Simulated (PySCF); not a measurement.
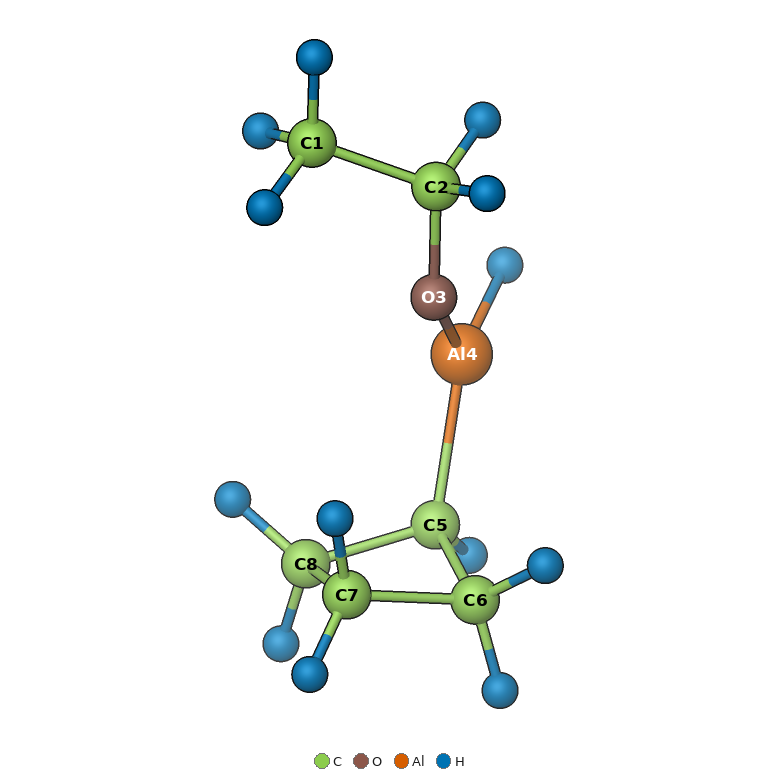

Atoms fade into the background with distance from the viewer. Computed geometry: PBE0-D3(BJ)/def2-SVP optimisation. No frequency run is at hand to confirm it as a minimum.

### How is the 4-membered ring C5–C6–C7–C8 puckered?

It is puckered (butterfly). The Cremer–Pople amplitude Q is 0.27 Å.

### Give the torsion angles round the ring, beginning with the bond from its second to its third atom.

20°, −20°, 19°, −19°.

Cost: the PBE0-D3(BJ)/def2-SVP geometry optimisation behind this (21 atoms in its input) needed 8.2 min on one thread of Intel Xeon Platinum 8488C, with a peak memory of 0.75 GiB. The host was shared with other jobs.
